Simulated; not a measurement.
# Ligand exchange: CClF3 + SiH3(SnH3) → SiH3(CF3) + SnH3Cl

Species: CClF3 `FC(F)(F)Cl`, singlet; SiH3(SnH3), singlet; SiH3(CF3), singlet; SnH3Cl `[Cl][SnH3]`, singlet. The partners trade Cl for SiH3: C–Cl and Sn–SiH3 bonds give way to C–SiH3 and Sn–Cl.

Shapes, held fixed at every level: PBE0-D4/def2-TZVP. Programs: an electronic-structure code. The zero-point and thermal change to 298 K, harmonic and unscaled (PBE0-D4/def2-TZVP), is +1.4 kJ/mol.

```csv
level,kind,ΔH(298 K) (kJ/mol),less CCSD(T)/def2-TZVPP
SPW92/def2-TZVPP,LDA,-72.6,+25.0
r2SCAN-D4/def2-TZVPP,meta-GGA,-95.1,+2.5
BHLYP-D4/def2-TZVPP,global hybrid,-110.6,-13.0
MP2/def2-TZVPP,perturbation theory,-99.5,-1.9
CCSD(T)/def2-SVP,coupled cluster or CI,-85.7,+11.9
CCSD/def2-TZVPP,coupled cluster or CI,-101.1,-3.5
CCSD(T)/def2-TZVPP,coupled cluster or CI,-97.6,0.0
```

The highest level, CCSD(T)/def2-TZVPP, gives ΔH(298 K) = -97.6 kJ/mol; the levels span -110.6 to -72.6. The column of differences is taken from that level and isn't an error. No measured value is set beside it here. For atoms past krypton def2 sets carry core potentials with scalar relativity. Outer-core shells of Sn are correlated in most correlated rows, in sets that cover them unevenly.

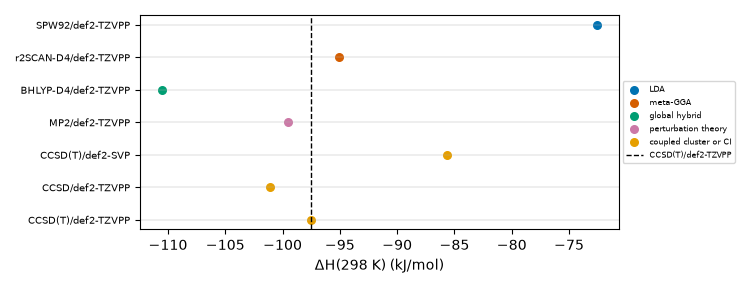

The values of the table, level by level.

Timing: 24 timed runs behind this (inputs of 5 to 8 atoms) took 0.55 s to 2.1 min of wall time each (median 2.7 s), on 2 to 4 threads of Arm Neoverse V2 (where recorded). Of these: BHLYP-D4/def2-TZVPP single point (4 runs), 1.1 to 4.2 s each; PBE0-D4/def2-TZVP vibrational analysis (4 runs), 15 s to 2.1 min each. This isn't a like-for-like benchmark. Some hosts were shared with other jobs. The program was a development build.
